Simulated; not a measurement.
**Hf: from a guess to a relaxed structure**

The task: take a trial cell of Hf to zero force and stress.

Computed with an electronic-structure code (DFT PBE, scalar-relativistic, plane waves, PAW, unless a step's input says otherwise).

## (1) Starting point

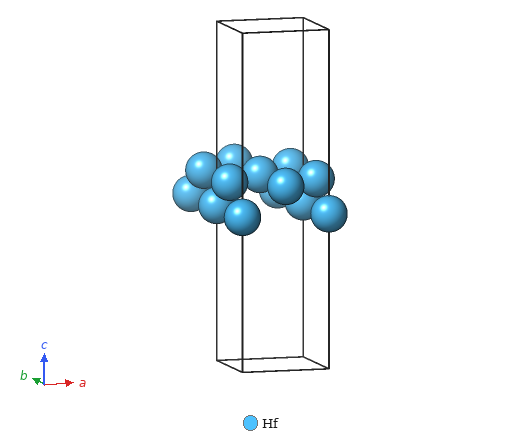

The starting structure, seen slightly off an axis (hafnium blue). 1×2×1 cells are drawn. Atoms on the faces are drawn again on the opposite ones.

Structure file:

```cif
data_structure
_symmetry_space_group_name_H-M 'P4mm'
_symmetry_Int_Tables_number 99
_cell_length_a 4.2159
_cell_length_b 4.2159
_cell_length_c 16.0000
_cell_angle_alpha 90.000
_cell_angle_beta 90.000
_cell_angle_gamma 90.000
_cell_volume 284.38
loop_
_atom_site_label
_atom_site_type_symbol
_atom_site_symmetry_multiplicity
_atom_site_Wyckoff_symbol
_atom_site_fract_x
_atom_site_fract_y
_atom_site_fract_z
_atom_site_occupancy
Hf1 Hf 2 c 0.00000 0.50000 0.54297 1
Hf2 Hf 1 a 0.00000 0.00000 0.45703 1
```

Recipe of the guess: random sheet by layer group and Wyckoff sites. Lengths come from tabulated atomic sizes and are only a guess.

It is a sheet, periodic along a and b, with vacuum along c; volumes and pressures of the box carry no meaning, and space groups named for it are those of the box.

## (2) Probe: one point on a coarse mesh

Input file input.yaml:

```yaml
crystal:
  lattice:
    - [4.215884, 0.0, 0.0]
    - [0.0, 4.215884, 0.0]
    - [0.0, 0.0, 16.0]
  atoms:
    - { symbol: Hf, position: [0.0, 0.5, 0.54296937] }
    - { symbol: Hf, position: [0.5, 0.0, 0.54296937] }
    - { symbol: Hf, position: [0.0, 0.0, 0.45703063] }
  periodic: [true, true, false]
basis:
  ecutwfc: 420
kpoints:
  mp_grid: { grid: [4, 4, 1] }
hamiltonian:
  xc: pbe
scf:
  occupations: { method: gaussian, width: 0.1 }
  lower_state_search: "off"
output:
  forces: true
  stress: true
  eigenvalues: true
```

Run with:

```bash
dft run input.yaml --threads 1 --pin off --max-ram 2560MiB --backend cpu --events-out ev --progress --plain --runs-dir out
```

Log, shortened:

```text
[...]
SCF converged after 10 iterations
Free energy (F): -47156.403355 eV
[...]
E sigma→0 (E₀):  -47156.391930 eV
Entropy (-TS):   -0.022851 eV (-7.617 meV/atom)
Fermi energy:    -3.605557 eV
[...]
--- Forces (eV/Å), atoms counted from 1 ---
  atom   1  Hf     0.00000000     0.00000000     2.63006441
  atom   2  Hf    -0.00000000     0.00000000     2.63006441
  atom   3  Hf     0.00000000     0.00000000    -5.26036671
[...]
--- 2D stress c σ (N/m, compression-positive) ---
        7.445895       0.000000       0.000000
        0.000000       7.445895       0.000000
        0.000000       0.000000       0.000000
  P = ½ c Tr σ = 7.4459 N/m
--- Band table (eV; the first three rows and the last of 6) ---
[...]
  ° read free of the cell's end (the report's vacuum.weakly_bound_levels)
```

Run time: 19 s. Hardware: 1 thread of Intel Xeon at 2.70GHz, shared host; peak memory 0.55 GiB.

Read-out: largest force 5.26 eV/Å, gap on this mesh none (metal). A guess like this is first relaxed loosely on the coarse mesh.

(Continued in part 2 of 3.)
